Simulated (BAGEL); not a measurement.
# SiH4O (Si(OH)H3) at B3LYP/cc-pVTZ (density fitting with qzvpp-jkfit)

Aim: the energy change on altering one bond length of SiH4O (Si(OH)H3) at B3LYP/cc-pVTZ (density fitting with qzvpp-jkfit), from 2 runs. 

The results are computed with BAGEL 1.2.2.

4 further runs of the same task are left out: 3 that didn't finish, 1 set aside as unsound or not needed.

## 1. The structure to begin with

The species is SiH4O (6 atoms), meant as a singlet with charge 0. SMILES: `[H][Si]([H])([H])O`. The coordinates come from a GFN2-xTB relaxation.

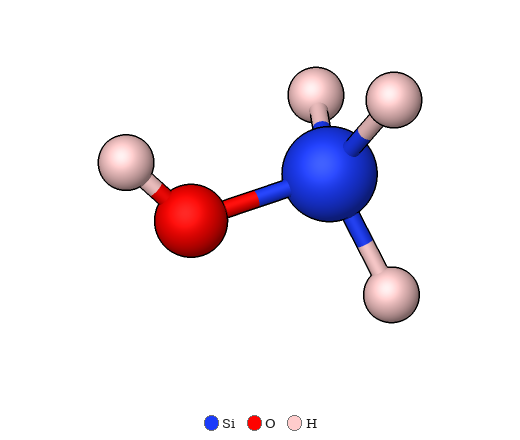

The structure, seen from a chosen angle (silicon blue, oxygen red, hydrogen pink).

## 2. The energy at B3LYP/cc-pVTZ (density fitting with qzvpp-jkfit)

File job.json:

```json
{ "bagel": [

{
  "title": "molecule",
  "basis": "cc-pvtz.json",
  "df_basis": "qzvpp-jkfit",
  "angstrom": true,
  "geometry": [
    { "atom": "Si", "xyz": [      -0.059940,      -0.114970,      -0.407910 ] },
    { "atom": "O", "xyz": [      -0.059540,      -0.091910,       1.217130 ] },
    { "atom": "H", "xyz": [       0.327320,       0.620940,       1.717260 ] },
    { "atom": "H", "xyz": [       1.313150,      -0.112770,      -0.916850 ] },
    { "atom": "H", "xyz": [      -0.760380,       1.058380,      -0.933190 ] },
    { "atom": "H", "xyz": [      -0.760600,      -1.359670,      -0.676430 ] }
  ]
},

{ "title": "ks", "xc_func": "b3lyp" },

{ "title": "print", "file": "orbitals.molden", "orbitals": true }

]}
```

The basis set cc-pVTZ is read from a file made from the Basis Set Exchange's data (not shown).

On the command line:

```sh
$ BAGEL_NUM_THREADS=1 BAGEL job.json > job.out
```

The program printed:

```text
* using 1 threads per process

  ===============================================================
  ===============================================================

  *** Geometry ***

  { "atom" : "Si", "xyz" : [     -0.113270,     -0.217262,     -0.770838 ] },
  { "atom" : "O", "xyz" : [     -0.112514,     -0.173685,      2.300042 ] },
  { "atom" : "H", "xyz" : [      0.618545,      1.173407,      3.245151 ] },
  { "atom" : "H", "xyz" : [      2.481494,     -0.213104,     -1.732595 ] },
  { "atom" : "H", "xyz" : [     -1.436910,      2.000048,     -1.763474 ] },
  { "atom" : "H", "xyz" : [     -1.437326,     -2.569404,     -1.278267 ] },

  Number of auxiliary basis functions:      277

  Since a DF basis is specified, we compute 2- and 3-index integrals:
    o Being stored without compression. Storage requirement is 0.032 GB

  Number of basis functions:      120
  Number of electrons      :       26

    * METHOD: MOLECULE                             0.99

  *** Kohn-Sham DFT ***

    * Removing 8725 points whose weight is below 1.00e-10
    * Grid points: 80711

  === Nuclear Repulsion ===
    65.6694777563

       - DIIS with orbital gradients will be used.

  === KS iteration (b3lyp / cc-pvtz.json) ===
      0       -334.51414621          0.09601063           1.00
      1       -296.33717586          0.19695065           1.37
      2       -342.95221197          0.11394393           1.14
      3       -366.61471393          0.04609005           1.31
      4       -366.87818214          0.02796071           1.30
      5       -367.10287068          0.01467126           1.24
      6       -367.20340683          0.00572579           1.46
      7       -367.21852218          0.00048537           1.75
      8       -367.21861006          0.00008618           2.07
      9       -367.21861350          0.00001430           1.85
     10       -367.21861357          0.00000479           1.62
     11       -367.21861357          0.00000094           1.25
     12       -367.21861357          0.00000006           1.70
     13       -367.21861357          0.00000001           1.74
     14       -367.21861357          0.00000000           1.43
    * SCF iteration converged.

    * Permanent dipole moment:
           (   -0.237350,    -0.435214,    -0.051309) a.u.

    * METHOD: KS                                  25.27

    * METHOD: PRINT                                0.03

  ===============================================================
```

It took 28 s on 1 thread of Intel Xeon at 2.50GHz (Skylake/Cascade Lake), shared host; peak memory 0.44 GiB.

## 3. The distorted shape

File job.json:

```json
{ "bagel": [

{
  "title": "molecule",
  "basis": "cc-pvtz.json",
  "df_basis": "qzvpp-jkfit",
  "angstrom": "true",
  "geometry": [
    { "atom": "Si", "xyz": [      -0.369448,      -0.685286,      -0.808039 ] },
    { "atom": "O", "xyz": [      -0.369048,      -0.662226,       0.817001 ] },
    { "atom": "H", "xyz": [       0.327320,       0.620940,       1.717260 ] },
    { "atom": "H", "xyz": [       1.003642,      -0.683086,      -1.316979 ] },
    { "atom": "H", "xyz": [      -1.069888,       0.488064,      -1.333319 ] },
    { "atom": "H", "xyz": [      -1.070108,      -1.929986,      -1.076559 ] }
  ]
},

{ "title": "ks", "xc_func": "b3lyp" },

{ "title": "print", "file": "orbitals.molden", "orbitals": "true" }

]}
```

The basis set cc-pVTZ is read from a file made from the Basis Set Exchange's data (not shown).

On the command line:

```sh
$ BAGEL_NUM_THREADS=1 BAGEL job.json > job.out
```

The program printed:

```text
* using 1 threads per process

  ===============================================================
  ===============================================================

  *** Geometry ***

  { "atom" : "Si", "xyz" : [     -0.698156,     -1.295003,     -1.526972 ] },
  { "atom" : "O", "xyz" : [     -0.697400,     -1.251426,      1.543908 ] },
  { "atom" : "H", "xyz" : [      0.618545,      1.173407,      3.245151 ] },
  { "atom" : "H", "xyz" : [      1.896609,     -1.290845,     -2.488730 ] },
  { "atom" : "H", "xyz" : [     -2.021795,      0.922307,     -2.519608 ] },
  { "atom" : "H", "xyz" : [     -2.022211,     -3.647145,     -2.034402 ] },

  Number of auxiliary basis functions:      277

  Since a DF basis is specified, we compute 2- and 3-index integrals:
    o Being stored without compression. Storage requirement is 0.032 GB

  Number of basis functions:      120
  Number of electrons      :       26

    * METHOD: MOLECULE                             0.91

  *** Kohn-Sham DFT ***

    * Removing 8030 points whose weight is below 1.00e-10
    * Grid points: 81406

  === Nuclear Repulsion ===
    62.8996661954

       - DIIS with orbital gradients will be used.

  === KS iteration (b3lyp / cc-pvtz.json) ===
      0       -334.53765471          0.08864591           1.21
      1       -293.05893384          0.19064932           1.06
      2       -342.89512166          0.09975334           1.49
      3       -366.14919863          0.04984952           1.13
      4       -365.73932404          0.04740907           1.47
      5       -366.74174987          0.02391927           1.49
      6       -366.93694885          0.01672865           1.60
      7       -367.07096496          0.00258694           1.12
      8       -367.07403772          0.00088024           1.05
      9       -367.07443299          0.00012999           1.38
     10       -367.07444161          0.00004006           1.31
     11       -367.07444232          0.00001066           1.19
     12       -367.07444237          0.00000622           0.92
     13       -367.07444239          0.00000057           1.02
     14       -367.07444239          0.00000012           1.29
     15       -367.07444239          0.00000003           1.25
     16       -367.07444239          0.00000001           1.08
    * SCF iteration converged.

    * Permanent dipole moment:
           (   -0.282127,    -0.519897,    -0.092131) a.u.

    * METHOD: KS                                  23.62

    * METHOD: PRINT                                0.03

  ===============================================================
```

It took 26 s on 1 thread of Intel Xeon at 2.50GHz (Skylake/Cascade Lake), shared host; peak memory 0.44 GiB.

## 4. Summary of results

Level: B3LYP/cc-pVTZ (density fitting with qzvpp-jkfit).

| quantity | value |
| --- | --- |
| first shape: total energy | -367.21861 Eh |
| first shape: dipole moment | 1.27 D |
| first shape: HOMO energy | -8.42 eV |
| first shape: LUMO energy | -0.03 eV |
| first shape: HOMO–LUMO gap | 8.39 eV |
| distorted shape: total energy | -367.07444 Eh |
| distorted shape: dipole moment | 1.52 D |
| distorted shape: HOMO energy | -8.08 eV |
| distorted shape: LUMO energy | -4.22 eV |
| distorted shape: HOMO–LUMO gap | 3.86 eV |
| energy change with the O2–H3 bond stretched from 0.953 to 1.715 Å | 3.923 eV |

In words: One bond (distorted shape) is far stretched, which a spin-restricted single reference describes badly; a broken-symmetry solution may lie lower. With the O2–H3 bond stretched from 0.953 to 1.715 Å the energy rises by 3.92 eV (90 kcal/mol). The first shape isn't relaxed at this level, so the change isn't measured from a minimum. A restricted reference can't describe the breaking bond well at this length.
